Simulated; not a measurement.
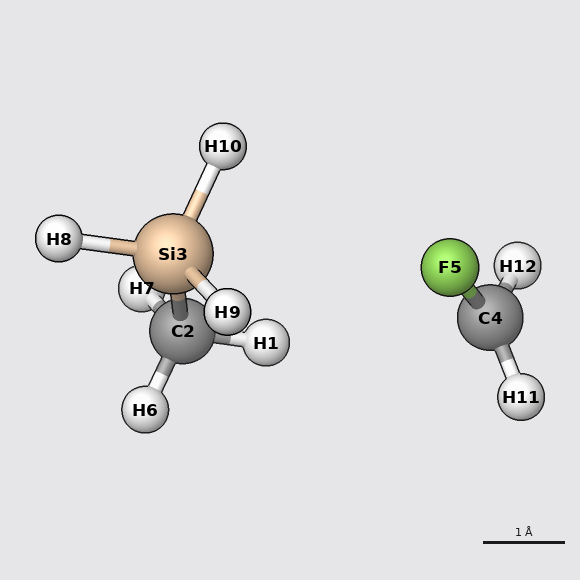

The species is neutral and a spin doublet. Computed geometry: PBE0-D4/def2-TZVP optimisation.

Give the bond lengths.

| bond | length (Å) |
| --- | --- |
| H1–C2 | 1.092 |
| C2–Si3 | 1.871 |
| C2–H6 | 1.092 |
| C2–H7 | 1.092 |
| Si3–H8 | 1.489 |
| Si3–H9 | 1.487 |
| Si3–H10 | 1.487 |
| C4–F5 | 1.331 |
| C4–H11 | 1.082 |
| C4–H12 | 1.082 |

The PBE0-D4/def2-TZVP run behind this (12 atoms in its input) needed 29 s of wall time on 8 threads of Arm Neoverse V1. The host was shared, and the program was a development build.
